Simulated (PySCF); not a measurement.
**C4H2N2 (charge +1): geometry relaxation**

System: C4H2N2, charge +1, multiplicity 2.
Method: PBE0-D3(BJ)/def2-SVP geometry optimisation, gas phase (PySCF 2.14.0).

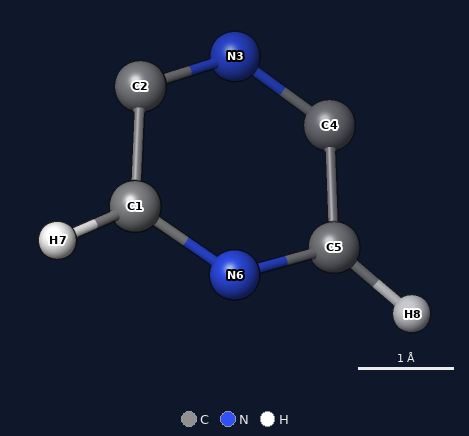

Figure 1. The starting structure (ball-and-stick view, seen at a tilt; atoms are numbered from 1 in the order of the input).

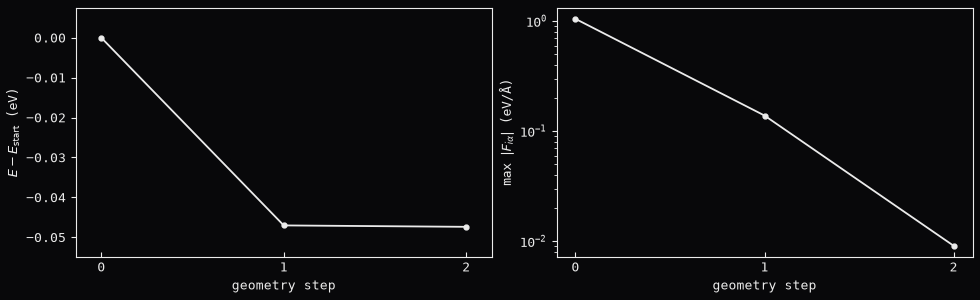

Figure 2. Progress of the relaxation, step by step (steps are counted from 0).

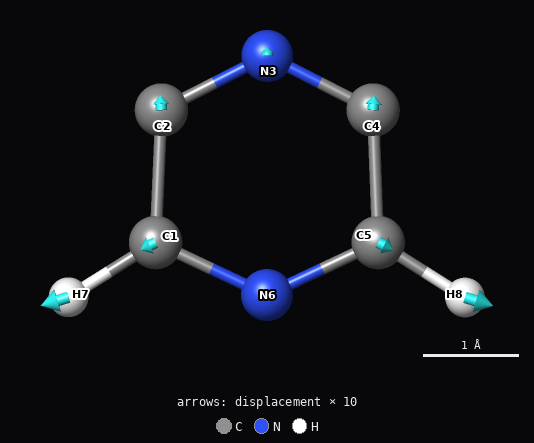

Figure 3. The starting structure with the displacements as teal arrows, magnified 10 times (ball-and-stick view, seen on its broad side). The two geometries are laid on each other by the best rigid fit. The largest moves after the best rigid fit, 0.031 Å, are those of H7 and H8. By element the largest moves are H 0.031 Å, C 0.018 Å, N 0.009 Å. Distances before and after: C1–C2 1.397 → 1.421 Å, C1–N6 1.296 → 1.309 Å, C1–H7 1.083 → 1.094 Å. Over 2 geometry steps the energy falls by 0.047 eV. Largest force component: 1 eV/Å at the start, 0.0091 eV/Å at the end. (Atoms are counted from 1 in the order of the input.)

The input and output of the run follow.

Input:
```
{"job": {"xc": "PBE0", "basis": "def2-SVP", "d3": "d3bj", "grid": 1, "kind": "geom"}, "charge": 1, "multiplicity": 2}
C      1.157358    -0.718075     0.037352
C      1.141702     0.677684    -0.007426
N      0.047232     1.282207    -0.054140
C     -1.084785     0.747381    -0.064834
C     -1.184089    -0.645461    -0.023578
N     -0.031049    -1.234063     0.023653
H      2.054586    -1.322510     0.077495
H     -2.116332    -1.195106    -0.029294
```

The first line tells a small driver script what to run in PySCF; the rest is the geometry in Å.

Command:
```bash
OMP_NUM_THREADS=1 python <driver script> task.json out
```

What the program printed:
```
step   0  E = -262.14637471  max force = 0.020378
step   1  E = -262.14810273  max force = 0.002695
step   2  E = -262.14811579  max force = 0.000177
optimisation converged
```

Trajectory as extended XYZ (Å, eV, eV/Å), 3 frames, from step=0 to step=2:
```
8
Properties=species:S:1:pos:R:3:forces:R:3 step=0 energy=-7133.36620
C     1.1574   -0.7181    0.0374    0.7638  -0.5525   0.0293
C     1.1417    0.6777   -0.0074   -0.2631   1.0479  -0.0389
N     0.0472    1.2822   -0.0541    0.0223   0.0215   0.0013
C    -1.0848    0.7474   -0.0648    0.3058   1.0180  -0.0280
C    -1.1841   -0.6455   -0.0236   -0.7890  -0.5005  -0.0031
N    -0.0311   -1.2341    0.0237   -0.0086  -0.5843   0.0234
H     2.0546   -1.3225    0.0775    0.3865  -0.2348   0.0197
H    -2.1163   -1.1951   -0.0293   -0.4177  -0.2153  -0.0038
8
Properties=species:S:1:pos:R:3:forces:R:3 step=1 energy=-7133.41322
C     1.1740   -0.7271    0.0388   -0.0296   0.0553  -0.0010
C     1.1417    0.6933   -0.0087    0.1347  -0.0634   0.0035
N     0.0478    1.2910   -0.0567    0.0031   0.0774  -0.0023
C    -1.0837    0.7629   -0.0677   -0.1386  -0.0551  -0.0032
C    -1.2011   -0.6535   -0.0237    0.0297   0.0551  -0.0001
N    -0.0310   -1.2385    0.0254   -0.0011  -0.0637   0.0023
H     2.0849   -1.3319    0.0815   -0.0080  -0.0022   0.0004
H    -2.1481   -1.2021   -0.0296    0.0099  -0.0034   0.0005
8
Properties=species:S:1:pos:R:3:forces:R:3 step=2 energy=-7133.41357
C     1.1732   -0.7261    0.0396    0.0031  -0.0083   0.0013
C     1.1433    0.6936   -0.0097   -0.0091   0.0054  -0.0018
N     0.0478    1.2913   -0.0587    0.0003  -0.0061   0.0001
C    -1.0853    0.7631   -0.0693    0.0084   0.0048  -0.0012
C    -1.2004   -0.6527   -0.0235   -0.0027  -0.0083   0.0006
N    -0.0311   -1.2400    0.0267   -0.0002   0.0021   0.0007
H     2.0835   -1.3320    0.0835   -0.0056   0.0052   0.0002
H    -2.1465   -1.2028   -0.0288    0.0059   0.0051   0.0002
```

Key numbers:

```tsv
quantity	value
outcome	converged
total energy	−262.148116 hartree
⟨S²⟩	0.920
point group	C2v
hardware	1 CPU thread, shared host
wall time	20 s
peak memory	0.68 GiB
```

Remarks:

⟨S²⟩ is 0.92 against 0.75 for a pure state: the solution is spin-contaminated.

Hardware used: one thread of Arm Neoverse N1. The machine was shared with other jobs.
